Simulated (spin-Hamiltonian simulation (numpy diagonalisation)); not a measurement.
# Cu²⁺: resonance fields against angle

Each point is a computed resonance of Cu²⁺ in an elongated octahedron at 94 GHz for one direction of the field in the zy plane; larger points absorb more strongly. Spin S = 1/2; g = 2.0686, 2.0921 and 2.4066 along x, y and z; A⊥(⁶³Cu) = −20.1 MHz and A∥(⁶³Cu) = −378 MHz.

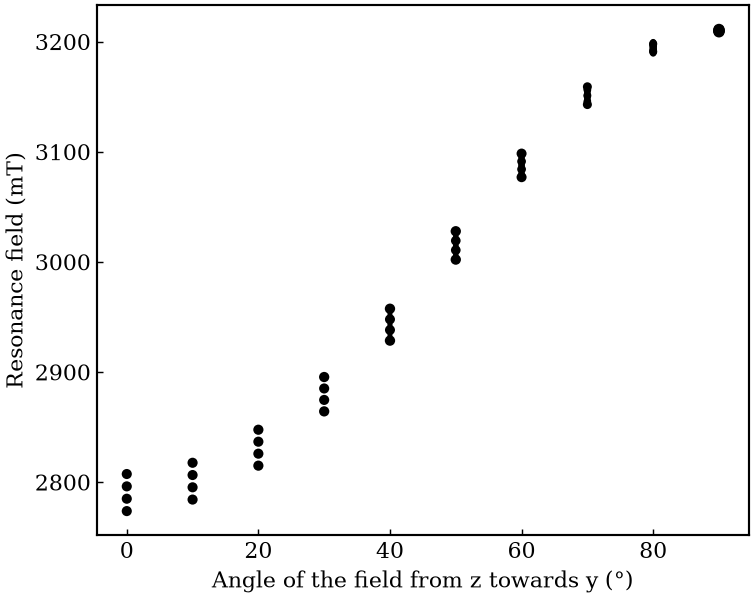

The ⁶³Cu nucleus, with spin 3/2, splits the resonance into four; weaker points in between are transitions in which the nuclear spin turns as well. With the field along z the lines run from 2773.8 to 2807.5 mT, so |A| = g μ_B ΔB/h = 378 MHz for a mean step of 11.22 mT. With the field along y the lines run from 3209.1 to 3211.2 mT, so |A| = g μ_B ΔB/h = 20.1 MHz for a mean step of 0.69 mT.
